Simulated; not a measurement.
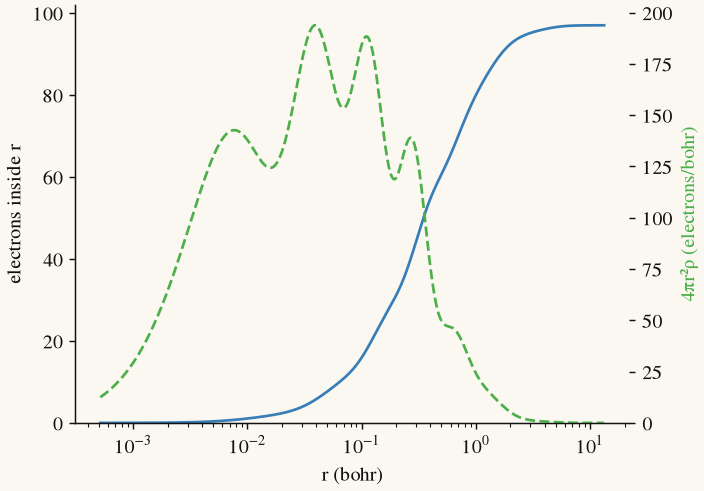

The neutral berkelium atom; electrons: [Rn] 5f9 7s2 (high spin). All numbers are computed, not measured: scalar-relativistic Kohn-Sham, BLYP, spin-polarised, spherical densities, finite nucleus (the in-house radial solver).

The plot shows the number of electrons inside radius r (solid) and the radial density 4πr²ρ (dashed).

### Describe it and give its main numbers.

The count levels off at 97 electrons. Half of them lie within 0.334 bohr, 90 % within 1.41 bohr and 99 % within 3.96 bohr. The radial density has minima at 0.0159, 0.0691 and 0.192 bohr, where the count stands at 1.8, 10.8 and 30.2; these part the shells that the density resolves.

The run behind this needed 0.41 s on one thread (processor not recorded).
